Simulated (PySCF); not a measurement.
**C$_{4}$H$_{11}$NSi: density, localisation and related maps**

| atom | x (Å) | y (Å) | z (Å) |
| --- | --- | --- | --- |
| C | 3.0260 | 0.0556 | -0.0777 |
| N | 1.6628 | 0.4488 | 0.1741 |
| Si | 0.3514 | -0.6560 | 0.0908 |
| C | -1.1637 | 0.3271 | 0.6009 |
| C | -2.2530 | 0.6199 | -0.3915 |
| C | -2.4815 | -0.3848 | 0.6864 |
| H | 3.1645 | -0.9615 | 0.2806 |
| H | 3.2831 | 0.0780 | -1.1429 |
| H | 3.7154 | 0.7126 | 0.4566 |
| H | 1.4985 | 1.4110 | -0.0827 |
| H | 0.1119 | -1.2754 | -1.2282 |
| H | 0.6604 | -1.7240 | 1.0501 |
| H | -1.0083 | 1.0928 | 1.3517 |
| H | -2.7683 | 1.5678 | -0.3273 |
| H | -2.1367 | 0.2617 | -1.4037 |
| H | -2.5118 | -1.4282 | 0.4108 |
| H | -3.1578 | -0.1332 | 1.4905 |

Geometry: GFN2-xTB.

All numbers below come from PySCF 2.14.0, PBE0/pcSseg-1, SCF density, gas phase, non-relativistic.

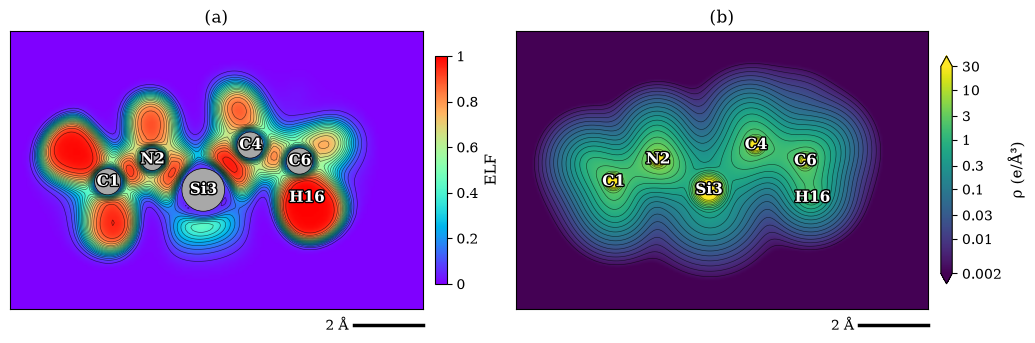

Figure 1. (a) electron localisation function; (b) total electron density on the plane of atoms C1, N2 and Si3. Grey discs cover the atomic cores in the ELF map.

### What do the fields say about this system?

The plane passes through C, N, Si and H nuclei. C–N (1.44 Å): ρ at the midpoint is about 1.9 e/Å³; the ELF peaks at about 0.90 between the atoms, as expected for a shared electron pair. C–C (1.50 Å): ρ at the midpoint is about 1.6 e/Å³; the ELF peaks at about 0.85 between the atoms (a covalent bond). Si–N (1.72 Å): the density is about 1.1 e/Å³ at the midpoint; the ELF peaks at about 0.90 between the atoms, as expected for a shared but strongly polarised pair. C–Si (1.88 Å): ρ at the midpoint is about 0.95 e/Å³; the ELF peaks at about 0.95 between the atoms (localised, covalent bonding). C–H (1.08 Å): ρ at the midpoint is about 2 e/Å³; the ELF climbs to about 1 towards the hydrogen, as it does in any bond to H; an ordinary covalent bond to hydrogen.

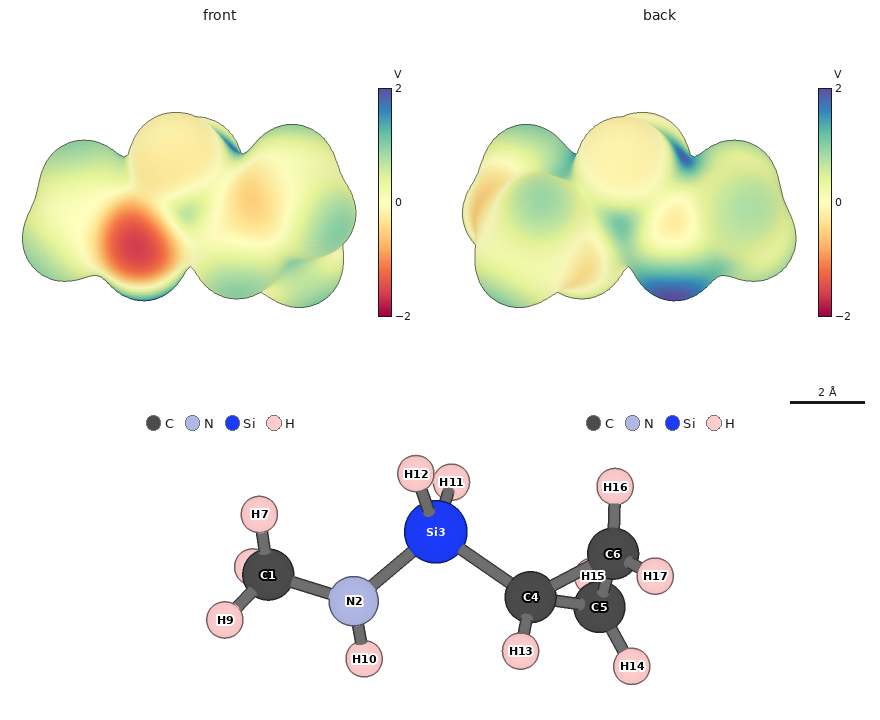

Figure 2. The electrostatic potential painted on the density surface at 0.004 e/bohr³, seen from the front and from behind; red is negative and blue positive. The bare structure is drawn below in the same view.

### Where is the surface potential most negative and most positive?

The most negative region (about −1.5 V, or −35 kcal/mol for a unit charge) lies over N2, the most positive (about +1.9 V, or +44 kcal/mol for a unit charge) over H10. N2 is a likely acceptor of a hydrogen bond.

### What dipole moment does the calculation give?

Its dipole moment is 1.06 D.

Cost: the PBE0/pcSseg-1 NMR shielding run behind this (17 atoms in its input) took 33 s of wall time on one thread of Intel Xeon at 2.6 GHz, with a peak memory of 0.73 GiB. The host was shared with other jobs, which can slow a run.
